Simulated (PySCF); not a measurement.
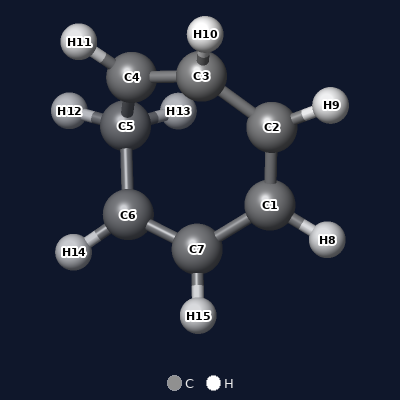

Structure of C₇H₈ (cycloheptatriene), SMILES C1=CC=CCC=C1.

GIAO shifts, PBE0/pcSseg-1 (IEF-PCM tetrahydrofuran) with PySCF, at a PBE0-D3(BJ)/def2-SVP geometry (no frequency check), against TMS for ¹³C computed at the same level. fully decoupled, line heights follow the number of nuclei, widths are arbitrary (no quadrupolar broadening); values of one conformer, averaged over nuclei that symmetry, rotation about single bonds or ring flips exchange, these motions taken as fast.

### How many ¹³C lines appear, and where?

4 signals.


```
δ (ppm)  nuclei   atoms
  139.3       2  C1, C2
  134.5       2  C3, C7
  125.4       2  C4, C6
   31.7       1      C5
```

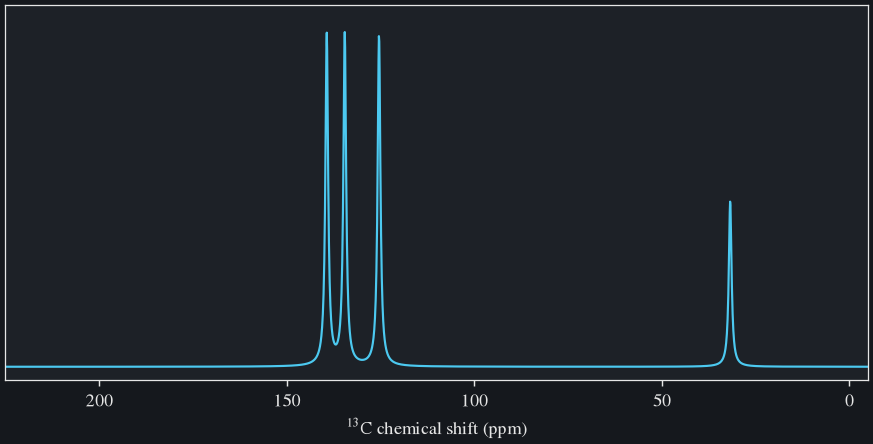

Cost: the PBE0/pcSseg-1 NMR shielding run behind this (15 atoms in its input) took 53 s of wall time on one thread (processor not recorded).
